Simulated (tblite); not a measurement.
## Frequency calculation, with input and output: C6H12BNSi

- system: C6H12BNSi
- method: GFN2-xTB harmonic vibrations, gas phase (tblite 0.8.0)

It belongs to a series of runs on one base structure; here: H on C replaced by ethynyl.

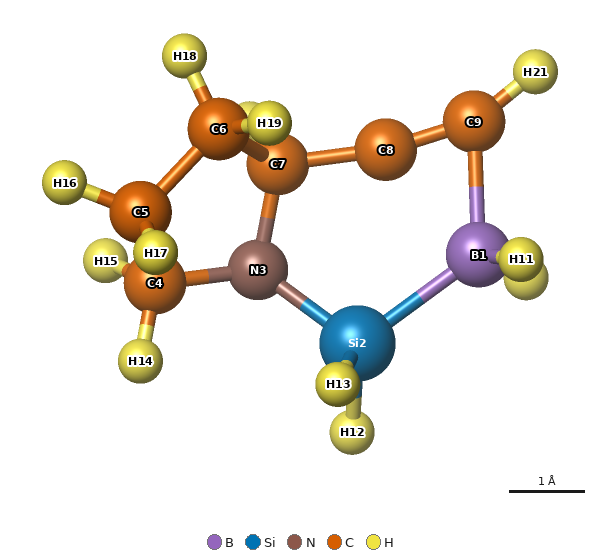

*The structure as given in the input (ball-and-stick view, seen at a tilt; atoms are numbered from 1 in the order of the input).*

**The input**
```
{"job": {"kind": "ir", "xc": "GFN2-xTB", "basis": "xTB"}, "charge": 0, "multiplicity": 1}
B      1.386881     1.925493     0.850203
Si     1.787846     0.045671     0.272029
N      0.475602    -0.403425    -0.779505
C      0.015522    -1.748250    -0.995416
C     -1.130556    -1.940502     0.016663
C     -1.670533    -0.519616     0.257388
C     -0.710254     0.388657    -0.556695
C     -0.323697     1.612709     0.125966
C     -0.193148     2.730353     0.637068
H      2.091862     2.664135     0.246115
H      1.481807     1.968198     2.032481
H      2.983425    -0.206131    -0.551983
H      1.927276    -0.916085     1.394092
H      0.829886    -2.455424    -0.854955
H     -0.365675    -1.846837    -2.020708
H     -1.897079    -2.612488    -0.365596
H     -0.734262    -2.359008     0.940882
H     -2.699080    -0.405904    -0.081879
H     -1.626799    -0.255081     1.313947
H     -1.179438     0.647532    -1.521766
H     -0.458505     3.702944     0.950605
```

The first line tells a small driver script what to run in tblite; the rest is the geometry in Å.

Run as:
```bash
OMP_NUM_THREADS=1 python <driver script> task.json out
```

**The program's output**
```
mode    cm-1     km/mol
  1      40.3      0.06
  2      72.5      4.44
  3      83.1      0.33
  4     166.6      2.56
  5     219.4      9.11
  6     245.9     29.48
  7     301.6      7.31
  8     424.8     53.84
  9     442.3     26.88
 10     469.4     49.71
 11     502.3      6.36
 12     545.6     19.59
 13     578.4     51.65
 14     607.9     40.10
 15     626.6     10.42
 16     659.6     20.51
 17     679.2     29.59
 18     717.0    239.57
 19     754.7      3.47
 20     765.9     39.94
 21     843.5     11.61
 22     852.0    264.71
 23     872.9      3.54
 24     943.2      4.27
 25     951.2     37.01
 26     965.9      4.38
 27     987.9      2.93
 28    1044.3      0.60
 29    1064.8      7.81
 30    1086.8     22.84
 31    1104.5     32.01
 32    1168.0     30.55
 33    1174.2     10.41
 34    1197.0     99.84
 35    1206.4     46.72
 36    1215.9     24.09
 37    1255.9      3.41
 38    1282.3     32.94
 39    1289.8      1.00
 40    1300.6     31.09
 41    1308.0      5.55
 42    1473.8      0.15
 43    1488.1      0.27
 44    1498.4      2.00
 45    2070.5    262.76
 46    2073.0    263.30
 47    2179.5    341.79
 48    2476.2    145.15
 49    2483.1    176.64
 50    2811.2     59.79
 51    2884.2     74.65
 52    2988.3      2.37
 53    3004.7     40.91
 54    3007.2     43.82
 55    3014.1     48.87
 56    3021.6     50.10
 57    3298.1      3.81
```

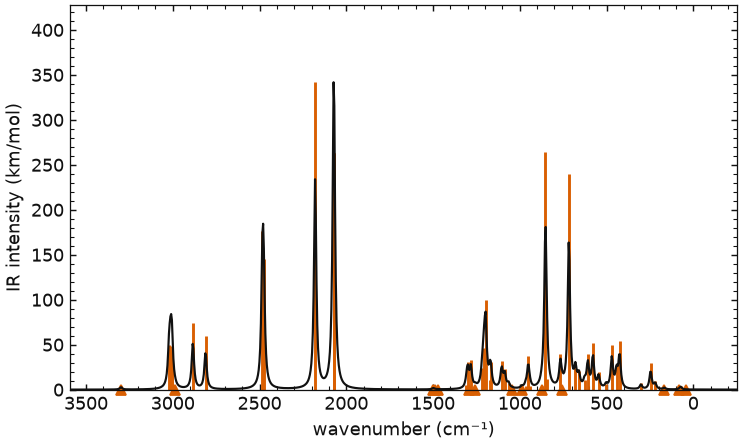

*Harmonic infrared spectrum, unscaled: sticks (degenerate modes added up, dark ones marked on the axis) with a Lorentzian envelope of 16 cm⁻¹ full width, scaled to the tallest stick.*

57 modes from 40 to 3298 cm⁻¹, none imaginary. The strongest line is at 2180 cm⁻¹ (342 km/mol).

**Results in brief**

- outcome: converged
- total energy: −674.7906 eV
- zero-point energy: 102.6290 kcal/mol
- hardware: 1 CPU thread, shared host
- wall time: 1.7 s
- peak memory: 0.18 GiB

Hardware: one thread of Arm Neoverse N1. The machine was shared with other jobs.
